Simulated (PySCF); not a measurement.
# NMR shielding calculation of BH₃O₃

The run: NMR shielding calculation of BH₃O₃, SMILES OB(O)O. Method and program: GIAO WP04/pcSseg-2 NMR shielding, non-relativistic, gas phase (PySCF 2.14.0).

The geometry comes from this level: PBE0-D3(BJ)/def2-SVP. Figures and captions count atoms from 1; the log counts them from 0 in places.

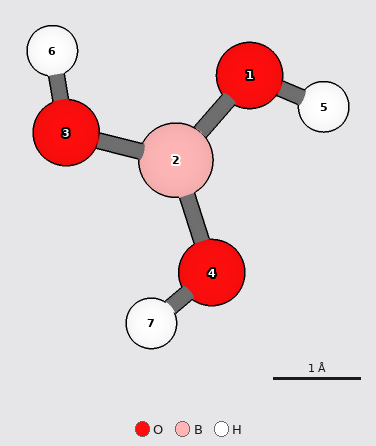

*The structure as given in the input (ball-and-stick view, seen at a tilt; atoms are numbered from 1 in the order of the input).*

Bond lengths as drawn: B–O 1.36 Å and H–O 0.96 Å.

## The input
```
{"job": {"xc": "WP04", "basis": "pcSseg-2", "kind": "nmr", "pop": true}, "charge": 0, "multiplicity": 1}
O     -0.017511     1.344811     0.291162
B     -0.079225    -0.010982     0.151883
O      0.938217    -0.792613     0.615149
O     -1.158702    -0.585783    -0.451668
H     -0.796781     1.771739    -0.076651
H      1.635768    -0.263126     1.013250
H     -1.080622    -1.544112    -0.477369
```

The first line tells a small driver script what to run in PySCF; the rest is the geometry in Å.

Run on 1 CPU thread, shared host.

Command:
```bash
OMP_NUM_THREADS=1 python <driver script> task.json out
```

## What the program printed
```
coarse grid: 6208 points
cycle   1  E = -257.2871804486  dE =  7.176e-01  |g| = 1.572e+00  |ddm| = 1.704e+00
cycle   2  E = -256.6933004709  dE =  5.939e-01  |g| = 2.358e+00  |ddm| = 1.609e+00
cycle   3  E = -257.6826275095  dE = -9.893e-01  |g| = 1.020e-01  |ddm| = 1.103e+00
cycle   4  E = -257.6845012812  dE = -1.874e-03  |g| = 2.518e-02  |ddm| = 5.987e-02
cycle   5  E = -257.6846288990  dE = -1.276e-04  |g| = 4.396e-03  |ddm| = 1.924e-02
cycle   6  E = -257.6846324405  dE = -3.542e-06  |g| = 9.270e-04  |ddm| = 2.909e-03
final grid: 60952 points
cycle   7  E = -257.6745899448  dE = -1.582e-04  |g| = 3.881e-03  |ddm| = 3.793e-02
cycle   8  E = -257.6745892636  dE =  6.813e-07  |g| = 4.048e-03  |ddm| = 3.036e-03
cycle   9  E = -257.6745918457  dE = -2.582e-06  |g| = 9.923e-04  |ddm| = 1.937e-03
cycle  10  E = -257.6745919836  dE = -1.379e-07  |g| = 3.314e-04  |ddm| = 5.296e-04
cycle  11  E = -257.6745920034  dE = -1.980e-08  |g| = 8.721e-05  |ddm| = 1.958e-04
cycle  12  E = -257.6745920045  dE = -1.112e-09  |g| = 2.901e-05  |ddm| = 4.527e-05
cycle  13  E = -257.6745920046  dE = -1.418e-10  |g| = 1.314e-06  |ddm| = 1.323e-05
```

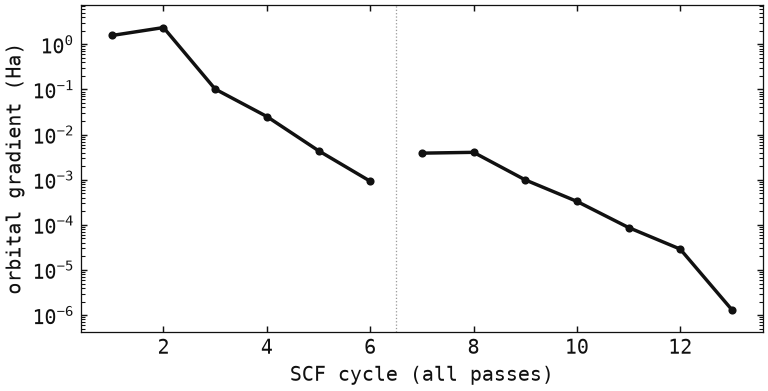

*Convergence of the self-consistent field: orbital gradient against the SCF cycle. The dotted line marks the change from a coarse to the final integration grid.*

The first 6 cycles use a coarse grid, the final grid takes over at cycle 7, and the field converges after 13 cycles in all.

```
converged SCF energy = -257.6745920046

GIAO shielding tensors (ppm)
atom      isotropic    diamagn.    paramagn.     s11        s22        s33       span
  0 O      248.804     388.238    -139.435    184.751    267.859    293.801    109.050
  1 B       74.626     193.836    -119.210     72.085     72.146     79.646      7.562
  2 O      248.734     388.244    -139.510    184.662    267.848    293.692    109.030
  3 O      248.664     388.246    -139.583    184.665    267.658    293.668    109.004
  4 H       28.668      31.060      -2.392     21.886     25.041     39.076     17.190
  5 H       28.661      31.047      -2.387     21.880     25.028     39.073     17.193
  6 H       28.657      31.054      -2.397     21.882     25.021     39.068     17.186
```

## Key numbers

| quantity | value |
| --- | --- |
| outcome | converged |
| total energy | −257.674592 hartree |
| HOMO | −10.44 eV |
| LUMO | −1.13 eV |
| dipole moment | 0.01 D |
| isotropic shielding, O | 248.7 to 248.8 ppm |
| isotropic shielding, B | 74.6 ppm |
| isotropic shielding, H | 28.7 ppm |
| wall time | 14 s |
| peak memory | 0.83 GiB |

Hardware: one thread of Arm Neoverse V1. The machine was shared with other jobs.
